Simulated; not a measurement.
# The potential across two layers of TiSi₂N₄

Two layers of TiSi₂N₄ between vacuum on both sides (r²SCAN-D4, 24 × 24 k-points in the plane). The curve is the electrostatic potential energy of an electron, averaged over planes parallel to the surface; zero is the valence edge.

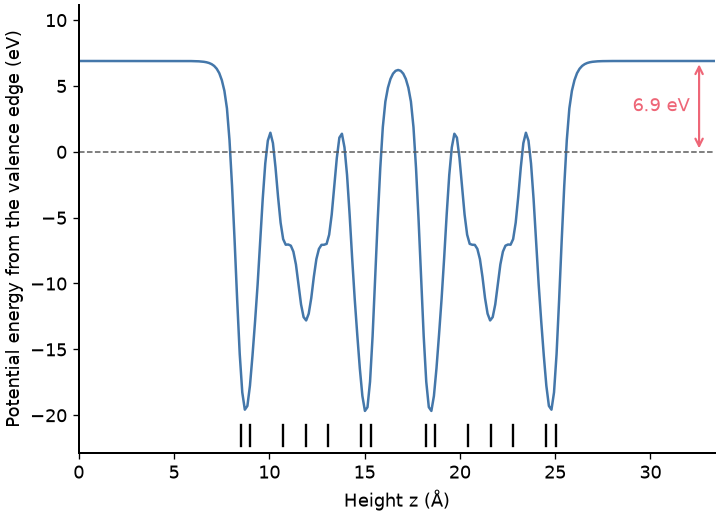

Away from the layers the potential is flat, and its height above the valence edge is the ionisation energy: 6.9 eV on both faces. The ticks at the foot mark the 14 atomic layers, 16.5 Å from the first to the last. Near the atoms the curve depends on how their cores are smoothed; only its flat parts count here. The sheet is a model: the run doesn't tell whether it can be made.

Values given without a source come from calculations.

The run (SCF and DOS, r2SCAN-D4, TiSi2N4, 14 atoms, k-mesh 24×24×1, cutoff 500 eV) took 84 s on 4 threads of Arm Neoverse V2, shared host.
